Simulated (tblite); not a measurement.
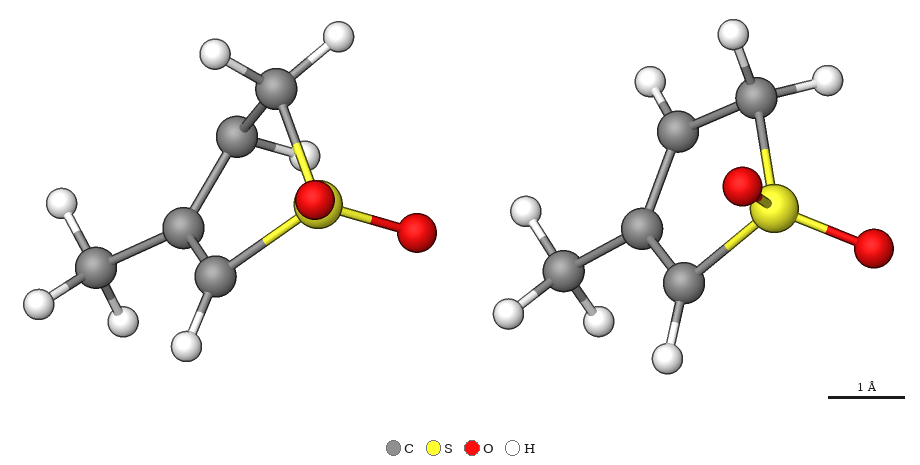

Two geometries of C5H7O2S (multiplicity 2), drawn at one scale. One is the start of a relaxation, the other its converged end. Style: ball-and-stick. Shown from a free direction.

Method: GFN2-xTB geometry optimisation, gas phase (tblite 0.8.0). 

### Which geometry has the lower energy?

The right one is the relaxed one. The atom that moves furthest after the best rigid fit is an H atom (1.82 Å). Largest moves by element: H 1.82 Å, O 0.64 Å, C 0.32 Å, S 0.20 Å. Some distances before and after: O–S 1.490 → 1.438 Å, C–C 1.437 → 1.386 Å, C–C 1.327 → 1.373 Å, C–C 1.512 → 1.473 Å. Among the angles between lasting bonds that change: C–C–H 105.9° → 120.6°, C–C–H 108.3° → 122.0°, S–C–C 95.7° → 102.9°. Over 80 geometry steps the energy falls by 117.4 kJ/mol.

Run time: the GFN2-xTB geometry optimisation behind this (15 atoms in its input) took 0.53 s of wall time on one thread of Arm Neoverse V1, with a peak memory of 0.18 GiB. The host was shared, so the time is rough.
